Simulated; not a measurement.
# CH₄Cu, charge +1: a pair, distance and angle

A grid of calculations on CH₄Cu, charge +1, to see where the energy is lowest and how it rises around there.

Computed with an electronic-structure code. Level: RKS BHLYP-D4/def2-TZVPD.

**1. The system as given**

6 atoms, charge 1, spin multiplicity 1.

Atoms are counted from 1 here; the program's logs count them from 0.

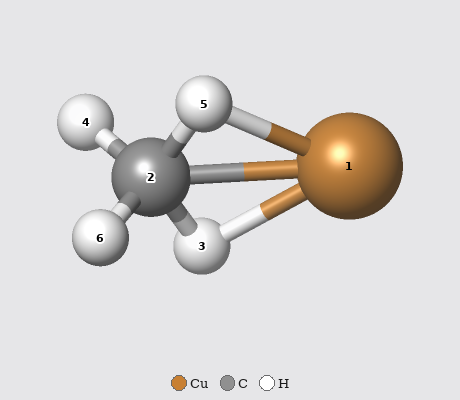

As it starts; copper orange, carbon grey, hydrogen white; atoms are numbered from 1 in the order of the file.

As a file:

```
Cu    0.1899   -0.6621   -1.6314
C    -0.0357    0.1240    0.3009
H    -0.9182   -0.4178   -0.1760
H    -0.3868    1.1527    0.4957
H     0.9722    0.2364   -0.2197
H     0.1785   -0.4332    1.2304
```

This geometry comes from a loose relaxation at PBE in a small basis, which is not shown.

**2. Relaxing the molecule**

The input, input.yaml:

```yaml
crystal:
  periodic: [false, false, false]
  atoms:
    - { symbol: Cu, position_ang: [0.189939, -0.662123, -1.631415] }
    - { symbol: C, position_ang: [-0.035695, 0.123967, 0.300917] }
    - { symbol: H, position_ang: [-0.918159, -0.417754, -0.176016] }
    - { symbol: H, position_ang: [-0.386838, 1.152665, 0.495728] }
    - { symbol: H, position_ang: [0.972203, 0.236399, -0.219742] }
    - { symbol: H, position_ang: [0.17855, -0.433154, 1.230429] }
total_charge: 1
basis:
  gaussian: { orbitals: def2-TZVPD }
hamiltonian:
  xc: { name: BHLYP }
  dispersion: d4
output:
  forces: true
relax:
  f_tol: 0.003
  max_steps: 120
```

Command:

```bash
dft run input.yaml --threads 1 --pin off --max-ram 2560MiB --backend cpu --events-out ev --progress --plain --runs-dir out
```

Standard output, shortened:

```text
Warning: RAYON_NUM_THREADS=1 ignored (pool sized by the plan → 1); use --threads N
[...]
Functional definition: BHLYP
[...]
1031 factors; their error is unknown
[...]
mean field -45733.74940983 eV, -1680.6842913626 hartree, gradient 1.8e-5 eV, S^2 0.000000; 0 other end points of the search recorded, 0 dependent functions left out
[...]
reference -45733.74955812 eV, -1680.6842968119 hartree; 19, 19 occupied and 102, 102 virtual orbitals, 1031 factors
relax step   1: F+E_penalty+E_count = -45733.81516247 eV  Δ(F+E_penalty+E_count) = +0.000e0 eV  max|allowed force component| = 7.936e-1 eV/Å  Δτ_max = 0.0000 Å  (32 SCF iters, accepted)
[...]
relax step   6: F+E_penalty+E_count = -45733.92738960 eV  Δ(F+E_penalty+E_count) = -6.304e-6 eV  max|allowed force component| = 4.110e-3 eV/Å  Δτ_max = 0.0033 Å  (35 SCF iters, accepted)
[...]
relax step   7: F+E_penalty+E_count = -45733.92739441 eV  Δ(F+E_penalty+E_count) = -4.809e-6 eV  max|allowed force component| = 1.746e-4 eV/Å  Δτ_max = 0.0020 Å  (36 SCF iters, accepted)
1031 factors; their error is unknown
[...]
mean field -45733.86153184 eV, -1680.6884117706 hartree, gradient 2.3e-5 eV, S^2 0.000000; 1 other end points of the search recorded, 0 dependent functions left out
[...]
reference -45733.86167921 eV, -1680.6884171862 hartree; 19, 19 occupied and 102, 102 virtual orbitals, 1031 factors
Total energy: -45733.92754178 eV, -1680.6908375908 hartree
Atom 0 at     0.206026    -0.714652    -1.744684 Å, force     0.000062    -0.000175     0.000084 eV/Å
Atom 1 at    -0.039446     0.136735     0.332652 Å, force    -0.000003     0.000016     0.000007 eV/Å
Atom 2 at    -0.877118    -0.389133    -0.159349 Å, force    -0.000017     0.000171     0.000001 eV/Å
Atom 3 at    -0.382062     1.141187     0.531413 Å, force     0.000001    -0.000002     0.000052 eV/Å
Atom 4 at     0.922563     0.233117    -0.201713 Å, force    -0.000093     0.000144     0.000002 eV/Å
Atom 5 at     0.170038    -0.407255     1.241581 Å, force     0.000049    -0.000155    -0.000146 eV/Å
Dipole moment:     0.011034    -0.038248    -0.093044 e Å
```

Wall time 30 s (1 thread of Arm Neoverse V2, shared host); peak memory 0.22 GiB.

The steps of the relaxation:

| step | energy from step 1 (eV) | largest force component (eV/Å) |
| --- | --- | --- |
| 1 | 0.0000 | 0.7936 |
| 2 | -0.0767 | 0.5094 |
| 3 | -0.1106 | 0.1074 |
| 4 | -0.1120 | 0.1070 |
| 5 | -0.1122 | 0.0070 |
| 6 | -0.1122 | 0.0041 |
| 7 | -0.1122 | 0.0002 |

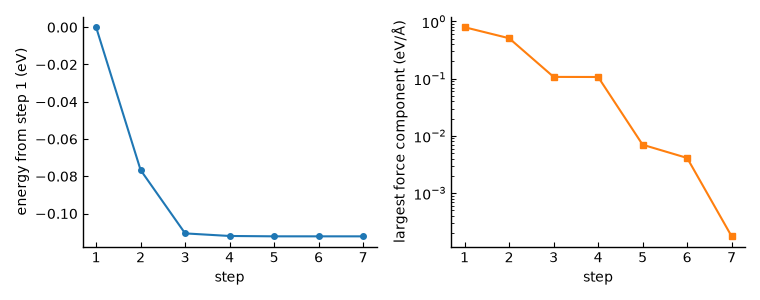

Energy and force, step by step.

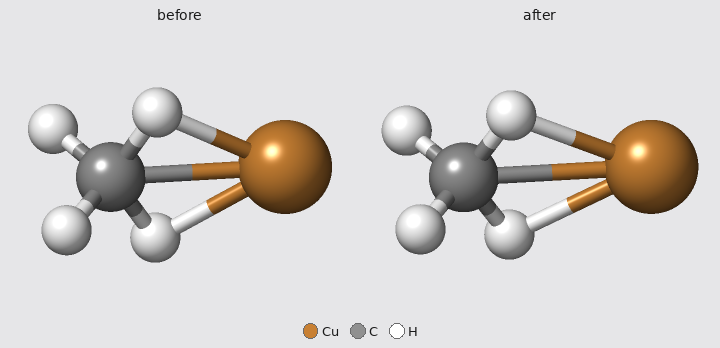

Before and after, at one scale.

Bond lengths before and after, largest changes first:

| bond | before (Å) | after (Å) | change (Å) |
| --- | --- | --- | --- |
| Cu1–C2 | 2.098 | 2.258 | +0.160 |
| Cu1–H3 | 1.845 | 1.947 | +0.102 |
| Cu1–H5 | 1.847 | 1.947 | +0.100 |
| C2–H3 | 1.140 | 1.105 | -0.035 |
| C2–H5 | 1.140 | 1.105 | -0.035 |
| C2–H6 | 1.105 | 1.080 | -0.025 |
| C2–H4 | 1.104 | 1.080 | -0.025 |

**3. The part CH4 alone**

The input, input.yaml:

```yaml
crystal:
  periodic: [false, false, false]
  atoms:
    - { symbol: C, position_ang: [-0.039446, 0.136735, 0.332652] }
    - { symbol: H, position_ang: [-0.877118, -0.389133, -0.159349] }
    - { symbol: H, position_ang: [-0.382062, 1.141187, 0.531413] }
    - { symbol: H, position_ang: [0.922563, 0.233117, -0.201713] }
    - { symbol: H, position_ang: [0.170038, -0.407255, 1.241581] }
basis:
  gaussian: { orbitals: def2-TZVPD }
hamiltonian:
  xc: { name: BHLYP }
  dispersion: d4
output:
  forces: true
```

Command:

```bash
dft run input.yaml --threads 1 --pin off --max-ram 2560MiB --backend cpu --events-out ev --progress --plain --runs-dir out
```

Standard output, shortened:

```text
Warning: RAYON_NUM_THREADS=1 ignored (pool sized by the plan → 1); use --threads N
[...]
Functional definition: BHLYP
[...]
433 factors; their error is unknown
[...]
mean field -1102.00250490 eV, -40.4978450911 hartree, gradient 1.1e-5 eV, S^2 0.000000; 0 other end points of the search recorded, 0 dependent functions left out
[...]
reference -1102.00263253 eV, -40.4978497812 hartree; 5, 5 occupied and 68, 68 virtual orbitals, 433 factors
Total energy: -1102.02540438 eV, -40.4986866312 hartree
Atom 0 at    -0.039446     0.136735     0.332652 Å, force     0.030446    -0.102262    -0.208630 eV/Å
Atom 1 at    -0.877118    -0.389133    -0.159349 Å, force     1.003017     0.256757    -0.235882 eV/Å
Atom 2 at    -0.382062     1.141187     0.531413 Å, force    -0.014757     0.066106     0.344081 eV/Å
Atom 3 at     0.922563     0.233117    -0.201713 Å, force    -0.956350    -0.420706    -0.189759 eV/Å
Atom 4 at     0.170038    -0.407255     1.241581 Å, force    -0.062356     0.200105     0.290189 eV/Å
Dipole moment:    -0.001208     0.004216     0.010606 e Å
```

Wall time 0.71 s (1 thread of Arm Neoverse V2, shared host); peak memory 0.095 GiB.

**4. The part Cu+ alone**

The input, input.yaml:

```yaml
crystal:
  periodic: [false, false, false]
  atoms:
    - { symbol: Cu, position_ang: [0.206026, -0.714652, -1.744684] }
total_charge: 1
basis:
  gaussian: { orbitals: def2-TZVPD }
hamiltonian:
  xc: { name: BHLYP }
```

Command:

```bash
dft run input.yaml --threads 1 --pin off --max-ram 2560MiB --backend cpu --events-out ev --progress --plain --runs-dir out
```

Standard output:

```text
Warning: RAYON_NUM_THREADS=1 ignored (pool sized by the plan → 1); use --threads N
Engine: dft, aarch64-unknown-linux-gnu
Functional definition: BHLYP
  parameter a = 0.5
  exchange = (1 - a)*b88_x + a*exact_x
  correlation = lyp_c
323 factors; integrals over basis functions are off by at most 1.3e-4 eV
mean field evaluation 1: about -44602.6669 eV, gradient 2.0e2 eV
mean field evaluation 2: about -43858.2544 eV, gradient 6.1e2 eV
mean field evaluation 4: about -44630.3726 eV, gradient 3.0e1 eV
mean field evaluation 8: about -44630.9581 eV, gradient 7.8e-2 eV
mean field evaluation 16: about -44630.9581 eV, gradient 8.6e-6 eV
mean field -44630.95813963 eV, -1640.1574596816 hartree, gradient 8.6e-6 eV, S^2 0.000000; 0 other end points of the search recorded, 0 dependent functions left out
reference -44630.95824070 eV, -1640.1574633956 hartree; 14, 14 occupied and 34, 34 virtual orbitals, 323 factors
Total energy: -44630.95824070 eV, -1640.1574633956 hartree
```

Wall time 0.49 s (1 thread of Arm Neoverse V2, shared host); peak memory 0.074 GiB.

**5. The grid**

First coordinate, distance C2···Cu1: 11 values from 1.897 to 3.297 Å. Second coordinate, turn of Cu1 about C2: 11 values from −120 to 120 °.

Nothing else is relaxed (both partners rigid). Energies count from the ion and the molecule far apart, frozen as in the relaxed pair, each in its own basis (no counterpoise correction). Points are written as (first, second).

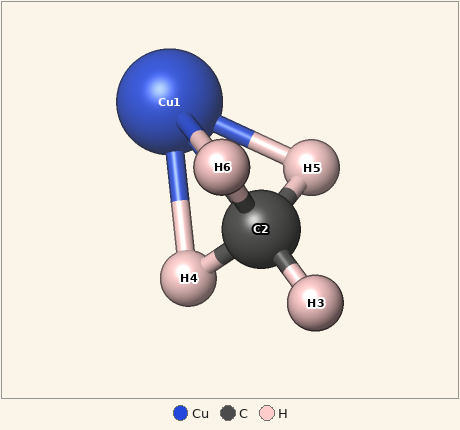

The geometry at (1.897 Å, 120°).

Of the runs on the grid, 3 are shown in the steps below; the others differ only in the two coordinates.

**6. The run at (1.897 Å, 120°)**

The input, input.yaml:

```yaml
crystal:
  periodic: [false, false, false]
  atoms:
    - { symbol: Cu, position_ang: [1.409736, 1.031015, 1.168561] }
    - { symbol: C, position_ang: [-0.039446, 0.136735, 0.332652] }
    - { symbol: H, position_ang: [-0.877118, -0.389133, -0.159349] }
    - { symbol: H, position_ang: [-0.382062, 1.141187, 0.531413] }
    - { symbol: H, position_ang: [0.922563, 0.233117, -0.201713] }
    - { symbol: H, position_ang: [0.170038, -0.407255, 1.241581] }
total_charge: 1
basis:
  gaussian: { orbitals: def2-TZVPD }
hamiltonian:
  xc: { name: BHLYP }
  dispersion: d4
output:
  forces: true
```

Command:

```bash
dft run input.yaml --threads 1 --pin off --max-ram 2560MiB --backend cpu --events-out ev --progress --plain --runs-dir out
```

Standard output, shortened:

```text
Warning: RAYON_NUM_THREADS=1 ignored (pool sized by the plan → 1); use --threads N
[...]
Functional definition: BHLYP
[...]
1031 factors; their error is unknown
[...]
mean field -45733.17227506 eV, -1680.6630820509 hartree, gradient 1.4e-5 eV, S^2 0.000000; 0 other end points of the search recorded, 0 dependent functions left out
[...]
reference -45733.17242199 eV, -1680.6630874506 hartree; 19, 19 occupied and 102, 102 virtual orbitals, 1031 factors
Total energy: -45733.23831794 eV, -1680.6655090821 hartree
Atom 0 at     1.409736     1.031015     1.168561 Å, force     2.227233     1.614917     1.804781 eV/Å
Atom 1 at    -0.039446     0.136735     0.332652 Å, force    -1.140766    -0.641332    -0.506532 eV/Å
Atom 2 at    -0.877118    -0.389133    -0.159349 Å, force     1.164670     0.336877    -0.178903 eV/Å
Atom 3 at    -0.382062     1.141187     0.531413 Å, force    -0.948965     0.484947     0.142601 eV/Å
Atom 4 at     0.922563     0.233117    -0.201713 Å, force    -0.747588    -1.142959    -1.935572 eV/Å
Atom 5 at     0.170038    -0.407255     1.241581 Å, force    -0.554584    -0.652449     0.673624 eV/Å
Dipole moment:    -0.003871     0.014922     0.035706 e Å
```

Wall time 3.6 s (1 thread of Arm Neoverse V2, shared host); peak memory 0.21 GiB.

On the map this point reads −25 kJ/mol.

**7. Point (2.285 Å, 0°)**

Edit input.yaml of step 6 so:

```diff
@@ -3,3 +3,3 @@
   atoms:
-    - { symbol: Cu, position_ang: [1.409736, 1.031015, 1.168561] }
+    - { symbol: Cu, position_ang: [0.208916, -0.724674, -1.769137] }
     - { symbol: C, position_ang: [-0.039446, 0.136735, 0.332652] }
```

Command:

```bash
dft run input.yaml --threads 1 --pin off --max-ram 2560MiB --backend cpu --events-out ev --progress --plain --runs-dir out
```

Standard output, shortened:

```text
Warning: RAYON_NUM_THREADS=1 ignored (pool sized by the plan → 1); use --threads N
[...]
Functional definition: BHLYP
[...]
1031 factors; their error is unknown
[...]
mean field -45733.85989453 eV, -1680.6883516002 hartree, gradient 8.0e-5 eV, S^2 0.000000; 0 other end points of the search recorded, 0 dependent functions left out
[...]
reference -45733.86004182 eV, -1680.6883570131 hartree; 19, 19 occupied and 102, 102 virtual orbitals, 1031 factors
Total energy: -45733.92618582 eV, -1680.6907877604 hartree
Atom 0 at     0.208916    -0.724674    -1.769137 Å, force    -0.010563     0.036701     0.090343 eV/Å
Atom 1 at    -0.039446     0.136735     0.332652 Å, force     0.006023    -0.020859    -0.050520 eV/Å
Atom 2 at    -0.877118    -0.389133    -0.159349 Å, force     0.030593     0.001437    -0.021742 eV/Å
Atom 3 at    -0.382062     1.141187     0.531413 Å, force    -0.000645     0.001901     0.000525 eV/Å
Atom 4 at     0.922563     0.233117    -0.201713 Å, force    -0.025833    -0.018073    -0.020414 eV/Å
Atom 5 at     0.170038    -0.407255     1.241581 Å, force     0.000425    -0.001105     0.001809 eV/Å
Dipole moment:     0.011874    -0.041161    -0.100142 e Å
```

Run time: 3.3 s. Hardware: 1 thread of Arm Neoverse V2, shared host; peak memory 0.21 GiB.

Energy on the map's scale: −91 kJ/mol.

**8. Grid point (2.428 Å, −24°)**

Edit input.yaml of step 7 so:

```diff
@@ -3,3 +3,3 @@
   atoms:
-    - { symbol: Cu, position_ang: [0.208916, -0.724674, -1.769137] }
+    - { symbol: Cu, position_ang: [-0.731468, -1.022078, -1.685625] }
     - { symbol: C, position_ang: [-0.039446, 0.136735, 0.332652] }
```

Command:

```bash
dft run input.yaml --threads 1 --pin off --max-ram 2560MiB --backend cpu --events-out ev --progress --plain --runs-dir out
```

Standard output, shortened:

```text
Warning: RAYON_NUM_THREADS=1 ignored (pool sized by the plan → 1); use --threads N
[...]
Functional definition: BHLYP
[...]
1031 factors; their error is unknown
[...]
mean field -45733.66730266 eV, -1680.6812739795 hartree, gradient 4.3e-5 eV, S^2 0.000000; 0 other end points of the search recorded, 0 dependent functions left out
[...]
reference -45733.66745261 eV, -1680.6812794903 hartree; 19, 19 occupied and 102, 102 virtual orbitals, 1031 factors
Total energy: -45733.73172172 eV, -1680.6836413366 hartree
Atom 0 at    -0.731468    -1.022078    -1.685625 Å, force     0.258673    -0.085929    -0.398506 eV/Å
Atom 1 at    -0.039446     0.136735     0.332652 Å, force     1.293498     0.437392    -0.049499 eV/Å
Atom 2 at    -0.877118    -0.389133    -0.159349 Å, force    -0.384440     0.066974     0.464987 eV/Å
Atom 3 at    -0.382062     1.141187     0.531413 Å, force    -0.224208    -0.074870     0.044748 eV/Å
Atom 4 at     0.922563     0.233117    -0.201713 Å, force    -0.706808    -0.291273    -0.096960 eV/Å
Atom 5 at     0.170038    -0.407255     1.241581 Å, force    -0.236716    -0.052295     0.035231 eV/Å
Dipole moment:    -0.012196    -0.065954    -0.136327 e Å
```

Run time: 3.6 s. Hardware: 1 thread of Arm Neoverse V2, shared host; peak memory 0.21 GiB.

That is −72 kJ/mol from the zero.

**9. Energy over the grid**

58 points were computed, 47 more follow by symmetry, and 16 have no value (skipped by design, atoms too close, or no result). Energies in kJ/mol, from the ion and the molecule far apart, frozen as in the relaxed pair, each in its own basis (no counterpoise correction):

| turn of Cu1 about C2 (°) ↓, distance C2···Cu1 (Å) → | 1.897 | 1.953 | 2.044 | 2.157 | 2.285 | 2.428 | 2.582 | 2.747 | 2.921 | 3.105 | 3.297 |
| --- | --- | --- | --- | --- | --- | --- | --- | --- | --- | --- | --- |
| 120 | −25 | −40 | −56 | −65 | −67 | −64 | −57 | −48 | −40 | −32 | −25 |
| 96 | 129 | 82 | 26 | −16 | −42 | −53 | −54 | −50 | −43 | −35 | −27 |
| 72 | – | – | – | – | 72 | 0 | −34 | −46 | −47 | −41 | −33 |
| 48 | – | – | – | – | 69 | −6 | −40 | −52 | −52 | −46 | −37 |
| 24 | 116 | 67 | 8 | −36 | −62 | −72 | −72 | −67 | −57 | −47 | −37 |
| 0 | −42 | −59 | −78 | −89 | −91 | −87 | −78 | −67 | −56 | −45 | −36 |
| −24 | 116 | 67 | 8 | −36 | −62 | −72 | −72 | −67 | −57 | −47 | −37 |
| −48 | – | – | – | – | 69 | −6 | −40 | −52 | −52 | −46 | −37 |
| −72 | – | – | – | – | 72 | 0 | −34 | −46 | −47 | −41 | −33 |
| −96 | 129 | 82 | 26 | −16 | −42 | −53 | −54 | −50 | −43 | −35 | −27 |
| −120 | −25 | −40 | −56 | −65 | −67 | −64 | −57 | −48 | −40 | −32 | −25 |

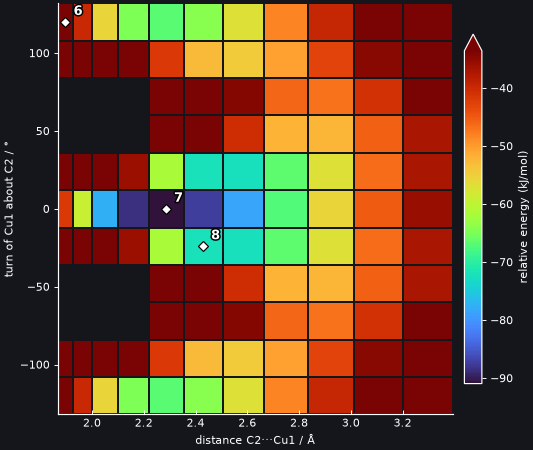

The map; numbers mark the steps of this session that print a point's run. The picture shows one coloured cell a grid point, one colour for all values above the top of the scale, blanks where no value was computed.

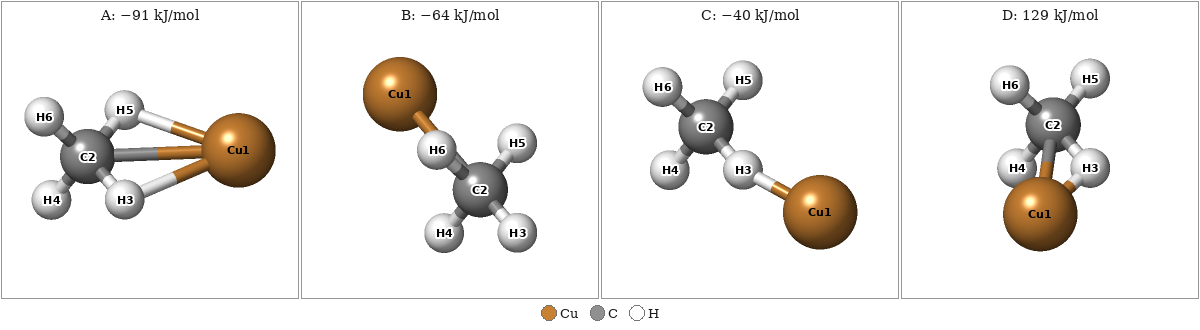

Structures on the grid, at one scale: A at (2.285 Å, 0°); B at (2.428 Å, 120°); C at (2.582 Å, −48°); D at (1.897 Å, −96°).

On the same grid, largest force on an atom (eV/Å):

```csv
"turn of Cu1 about C2 (°) ↓, distance C2···Cu1 (Å) →",1.897,1.953,2.044,2.157,2.285,2.428,2.582,2.747,2.921,3.105,3.297
120,3.3,2.4,1.8,1.6,1.4,1.2,1.2,1.1,1.1,1.1,1.1
96,10.9,8.5,6.0,4.1,2.7,1.9,1.5,1.3,1.3,1.3,1.2
72,–,–,–,–,7.6,3.7,1.8,1.5,1.3,1.3,1.3
48,–,–,–,–,7.8,3.6,1.7,1.6,1.4,1.2,1.2
24,11.6,9.1,5.9,3.3,1.6,1.4,1.3,1.1,1.0,0.9,0.9
0,3.7,2.7,1.5,0.6,0.1,0.4,0.7,0.7,0.6,0.6,0.7
−24,11.6,9.1,5.9,3.3,1.6,1.4,1.3,1.1,1.0,0.9,0.9
−48,–,–,–,–,7.8,3.6,1.7,1.6,1.4,1.2,1.2
−72,–,–,–,–,7.6,3.7,1.8,1.5,1.3,1.3,1.3
−96,10.9,8.5,6.0,4.1,2.7,1.9,1.5,1.3,1.3,1.3,1.2
−120,3.3,2.4,1.8,1.6,1.4,1.2,1.2,1.1,1.1,1.1,1.1
```

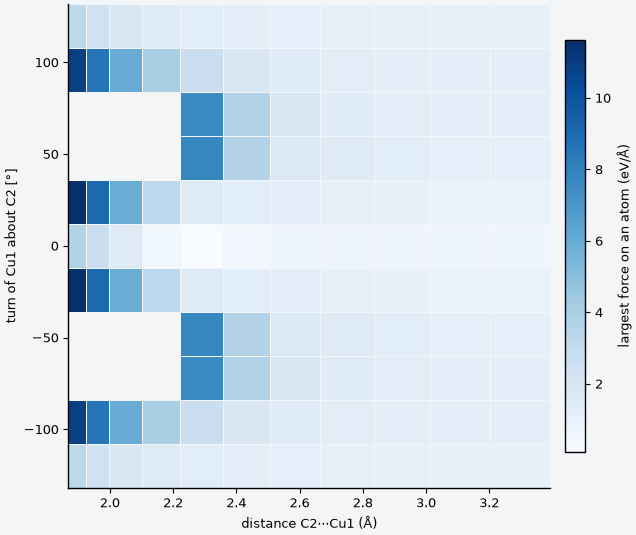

The largest force on an atom over the grid. Drawn: one coloured cell a grid point, blanks where no value was computed.

**10. What came out**

| quantity | value |
| --- | --- |
| lowest point | (2.285 Å, 0°), −91 kJ/mol |
| highest computed point (blank points may lie higher) | (1.897 Å, −96°), 220 kJ/mol above the lowest |
| largest force on an atom (eV/Å) | 0.1 at (2.285 Å, 0°) to 11.6 at (1.897 Å, −24°); 0.1 at the lowest point |
| time for the whole task | 4.1 min on 1 thread, shared host |

The lowest computed point is at (2.285 Å, 0°), −91 kJ/mol from the ion and the molecule far apart, frozen as in the relaxed pair, each in its own basis (no counterpoise correction). The grid is coarse, so the true minimum lies between grid points and may sit elsewhere than the lowest one. The highest computed point, (1.897 Å, −96°), lies 220 kJ/mol above the lowest. Without a counterpoise correction the wells come out somewhat too deep.
